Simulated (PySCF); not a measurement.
# C2H2F3I (SMILES FC(F)(F)CI): levels of theory compared

Aim: a comparison of 6 runs (HF/STO-3G, HF/3-21G, HF/def2-SVP, PBE0/def2-SVP, TPSSh/def2-SVP, CCSD(T)/def2-SVP) of C2H2F3I. 

Program for the calculation: PySCF 2.14.0.

1 further run of the same task is left out (set aside as unsound or not needed).

### Step 1. Starting point

C2H2F3I has 8 atoms, charge 0, and is taken as a singlet. As SMILES, `FC(F)(F)CI`. Geometry: relaxed at PBE0-D4/def2-TZVP.

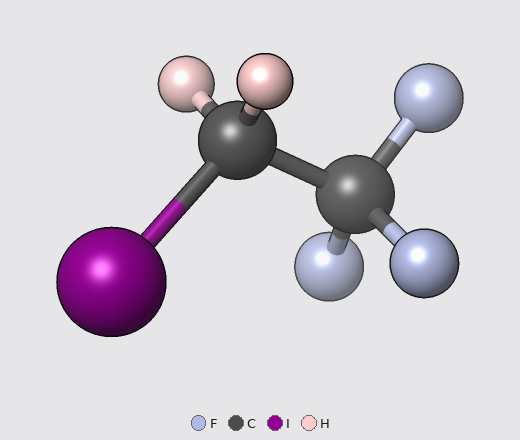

Viewed from a chosen angle; fluorine light blue, carbon dark grey, iodine purple, hydrogen pink.

### Step 2. Energy and gradient at HF/STO-3G (run 1)

run.py reads:

```python
import pyscf.grad
from pyscf import gto, scf

mol = gto.Mole()
mol.atom = '''
F     -1.187258    -1.969151     2.351141
C      0.460659    -1.254665     0.584133
F      2.678195    -0.848733     1.709352
F      0.764413    -3.211967    -1.003350
C     -0.440117     1.003048    -0.899566
I     -1.007092     4.261219     1.371639
H     -2.233297     0.546736    -1.791064
H      0.964554     1.473533    -2.322284
'''
mol.spin = 0
mol.unit = 'bohr'
mol.verbose = 4
mol.basis = 'sto-3g'
mol.max_memory = 1860
mol.build()

mf = scf.RHF(mol)
mf.conv_tol = 1e-10
mf.kernel()
if not mf.converged:
    mf = mf.newton().run(mf.mo_coeff, mf.mo_occ)

etot = mf.e_tot
print(f'total energy: {etot:.8f} hartree')
grad = mf.Gradients().kernel()
mf.analyze()
```

Run with:

```
$ OMP_NUM_THREADS=1 python run.py
```

Log:

```text
PySCF version 2.14.0

[... 79 lines left out ...]
Two-electron Energy =                 3292.609193134826910
[... 9 lines left out ...]
MO #6   energy= -35.6274804186395  occ= 2
[... 7 lines left out ...]
MO #14  energy= -23.3806197627059  occ= 2
[... 7 lines left out ...]
MO #22  energy= -5.1651934689174   occ= 2
[... 7 lines left out ...]
MO #30  energy= -1.52215502083717  occ= 2
[... 7 lines left out ...]
MO #38  energy= -0.585528512221541 occ= 2
[... 7 lines left out ...]
MO #46  energy= -0.290500276871894 occ= 2
[... 7 lines left out ...]
MO #54  energy= 0.723522249852253  occ= 0
[... 65 lines left out ...]
Dipole moment(X, Y, Z, Debye): -0.24773, -0.02062, -1.52749
```

Run time: 5.1 s. Hardware: 1 thread of Arm Neoverse V1, shared host; peak memory 0.13 GiB.

### Step 3. Energy and forces at HF/3-21G (run 2)

job.py reads:

```python
from pyscf import gto, scf

mol = gto.M(
    atom='''
F   -0.628270  -1.042030   1.244170
C    0.243770  -0.663940   0.309110
F    1.417240  -0.449130   0.904550
F    0.404510  -1.699700  -0.530950
C   -0.232900   0.530790  -0.476030
I   -0.532930   2.254940   0.725840
H   -1.181810   0.289320  -0.947790
H    0.510420   0.779760  -1.228900
''',
    charge=0,
    verbose=4,
    basis='3-21g',
    max_memory=1860,
)

calc0 = scf.RHF(mol)
calc0.conv_tol = 1e-10
calc0.kernel()
if not calc0.converged:
    calc0 = calc0.newton().run(calc0.mo_coeff, calc0.mo_occ)

energy = calc0.e_tot
print('E = %.10f Eh' % energy)
grad = calc0.nuc_grad_method().kernel()
dip = calc0.dip_moment()
pop, q = calc0.mulliken_pop()
```

Run with:

```
$ OMP_NUM_THREADS=1 python job.py
```

Log:

```text
PySCF version 2.14.0

[... 62 lines left out ...]
converged SCF energy = -7260.50418099676
[... 12 lines left out ...]
Dipole moment(X, Y, Z, Debye): -0.61882,  1.07882, -1.84342
[... 89 lines left out ...]
charge of    7H =      0.31085
```

Wall time 5.1 s (1 thread of Arm Neoverse V1, shared host); peak memory 0.16 GiB.

Runs 3 to 4 aren't shown in full; the table further down has their settings and results.

### Step 4. Energy and forces at TPSSh/def2-SVP (core potential) (run 5)

start.xyz reads:

```xyz
8

F     -0.628270    -1.042030     1.244170
C      0.243770    -0.663940     0.309110
F      1.417240    -0.449130     0.904550
F      0.404510    -1.699700    -0.530950
C     -0.232900     0.530790    -0.476030
I     -0.532930     2.254940     0.725840
H     -1.181810     0.289320    -0.947790
H      0.510420     0.779760    -1.228900
```

job.py reads:

```python
from pyscf import gto, dft

mol = gto.M(
    atom='start.xyz',
    basis='def2-svp',
    max_memory=1860,
    charge=0,
    verbose=4,
    ecp={'I': 'def2-svp'},
)

mf = dft.RKS(mol, xc='tpssh')
mf.conv_tol = 1e-10
mf.grids.level = 5
mf.kernel()
if not mf.converged:
    mf = mf.newton().run(mf.mo_coeff, mf.mo_occ)

e_tot = mf.e_tot
print('E(%s) = %.9f' % ('TPSSH', e_tot))
grad = mf.nuc_grad_method().kernel()
dip = mf.dip_moment()
pop, q = mf.mulliken_pop()
```

Run with:

```
$ OMP_NUM_THREADS=1 python job.py
```

Log:

```text
PySCF version 2.14.0

[... 83 lines left out ...]
converged SCF energy = -674.267944608565
[... 13 lines left out ...]
Dipole moment(X, Y, Z, Debye): -0.44100,  0.66813, -1.48945
[... 115 lines left out ...]
charge of    7H =      0.11347
```

It took 1.9 min on 1 thread of Arm Neoverse V1, shared host; peak memory 1.1 GiB.

### Step 5. A single-point energy at CCSD(T)/def2-SVP (core potential) (run 6)

run.py reads:

```python
# 1,1,1-trifluoro-2-iodoethane
from pyscf import gto, scf, cc

mol = gto.M(
    atom='''
F     -0.628270    -1.042030     1.244170
C      0.243770    -0.663940     0.309110
F      1.417240    -0.449130     0.904550
F      0.404510    -1.699700    -0.530950
C     -0.232900     0.530790    -0.476030
I     -0.532930     2.254940     0.725840
H     -1.181810     0.289320    -0.947790
H      0.510420     0.779760    -1.228900
''',
    verbose=3,
    max_memory=1860,
    ecp={'I': 'def2-svp'},
    basis='def2-svp',
)

calc0 = scf.RHF(mol)
calc0.conv_tol = 1e-10
calc0.kernel()
if not calc0.converged:
    calc0 = calc0.newton().run(calc0.mo_coeff, calc0.mo_occ)

mycc = cc.CCSD(calc0, frozen=9)
mycc.kernel()
e_t = mycc.ccsd_t()
etot = mycc.e_tot + e_t
print(f'total energy: {etot:.8f} hartree')
calc0.analyze()
```

Run with:

```
$ OMP_NUM_THREADS=1 python run.py
```

Log:

```text
converged SCF energy = -671.578401098859
[... 5 lines left out ...]
MO #2   energy= -26.3407588271521  occ= 2
[... 12 lines left out ...]
MO #15  energy= -1.72343518745678  occ= 2
[... 12 lines left out ...]
MO #28  energy= -0.657978458798335 occ= 2
[... 12 lines left out ...]
MO #41  energy= 0.455360369536088  occ= 0
[... 12 lines left out ...]
MO #54  energy= 0.844899739246353  occ= 0
[... 12 lines left out ...]
MO #67  energy= 1.64591979504183   occ= 0
[... 12 lines left out ...]
MO #80  energy= 2.25369538095638   occ= 0
[... 12 lines left out ...]
MO #93  energy= 3.42070919914949   occ= 0
[... 12 lines left out ...]
MO #106 energy= 56.460271229569    occ= 0
[... 9 lines left out ...]
Dipole moment(X, Y, Z, Debye): -0.57763,  1.00665, -1.72141
```

It took 4.3 min on 1 thread of Arm Neoverse V1, shared host; peak memory 0.97 GiB.

### Step 6. The series

```csv
run,level,core potential,integration grid,energy (Eh),dipole moment (D) of the reference,HOMO energy (eV),LUMO energy (eV),wall time
1,HF/STO-3G,–,–,-7220.792838,1.55,-7.88,7.45,5.1 s
2,HF/3-21G,–,–,-7260.504181,2.22,-10.29,2.56,5.1 s
3,HF/def2-SVP (core potential),def2-svp,–,-671.578401,2.08,-10.40,2.42,13 s
4,PBE0/def2-SVP (core potential),def2-svp,5,-674.009455,1.74,-7.71,-1.19,58 s
5,TPSSh/def2-SVP (core potential),def2-svp,5,-674.267945,1.69,-7.09,-1.64,1.9 min
6,CCSD(T)/def2-SVP (core potential),def2-svp,–,-672.566350,2.08,-10.40,2.42,4.3 min
```

### Step 7. Results

```
                                          quantity          value
                               run 6: total energy  -672.56635 Eh
       run 6: dipole moment (Hartree–Fock density)         2.08 D
        run 6: HOMO energy (Hartree–Fock orbitals)      -10.40 eV
        run 6: LUMO energy (Hartree–Fock orbitals)        2.42 eV
      run 6: HOMO–LUMO gap (Hartree–Fock orbitals)       12.82 eV
run 6: correlation energy (9 core orbitals frozen)     -987.9 mEh
                             run 6: (T) correction     -21.75 mEh
                              run 6: T1 diagnostic          0.010
```

Over runs 1, 2, 3, 4, 5 the dipole moment (its size) runs from 1.55 D (HF/STO-3G) to 2.22 D (HF/3-21G). Over runs 1, 2, 3, 4, 5 the HOMO–LUMO gap runs from 5.45 eV (TPSSh/def2-SVP) to 15.33 eV (HF/STO-3G). The two ends differ in method and basis and core potential. Totals of different functionals can't be ranked against each other. Some runs of one species differ in core potentials or relativity; totals across that change don't compare. In run 1 the basis is minimal, so the values are rough. In runs 1, 2 relativity is left out where basis or elements ask for it. All runs together took 7.5 min, the longest 4.3 min.
